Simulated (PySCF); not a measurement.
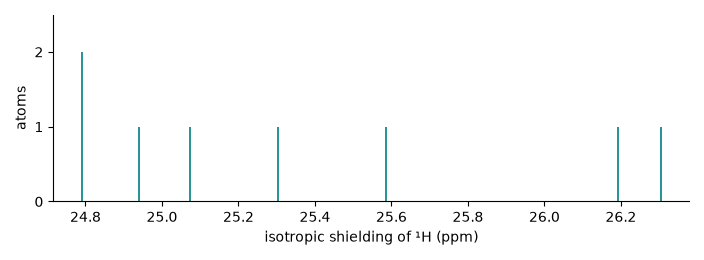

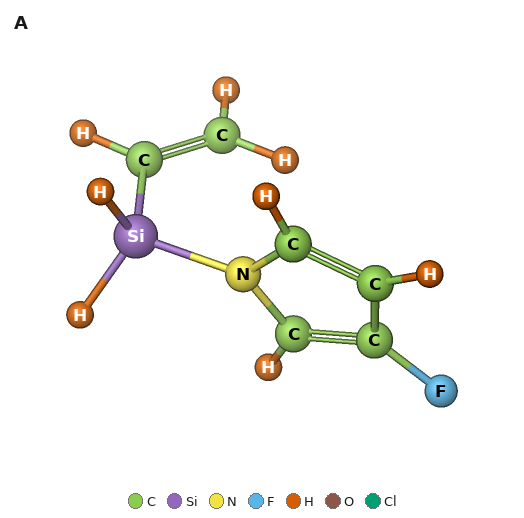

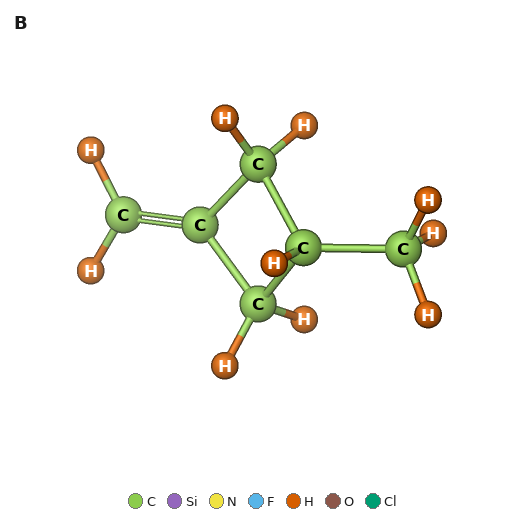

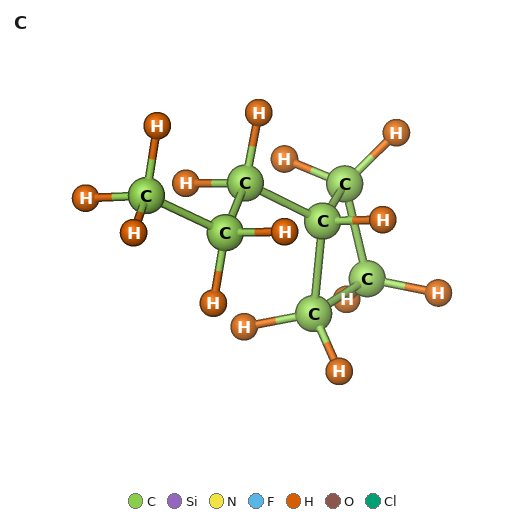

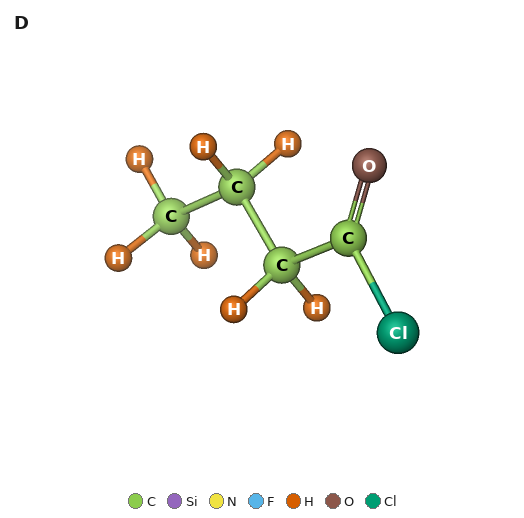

The sticks are computed shieldings of one of the molecules, for one fixed geometry (PBE0-D3(BJ)/def2-SVP) with near-equal lines merged to their mean. Low shielding means a high chemical shift. Method: GIAO CAM-B3LYP/pcSseg-1 NMR shielding, non-relativistic, gas phase (PySCF 2.14.0).

Question: Which molecule gives this pattern?

Answer: A, `C=C[SiH2]n1ccc(F)c1`. Its 8 H atoms give lines at 24.79 (2 atoms), 24.94, 25.07, 25.30, 25.59, 26.19, 26.30 ppm.

Run times: 4 timed runs behind this (CAM-B3LYP/pcSseg-1 NMR shielding; inputs of 13 to 21 atoms) needed 14 to 42 s of wall time each, on one thread of Arm Neoverse V1 or Arm Neoverse V2. The hosts were shared with other jobs.
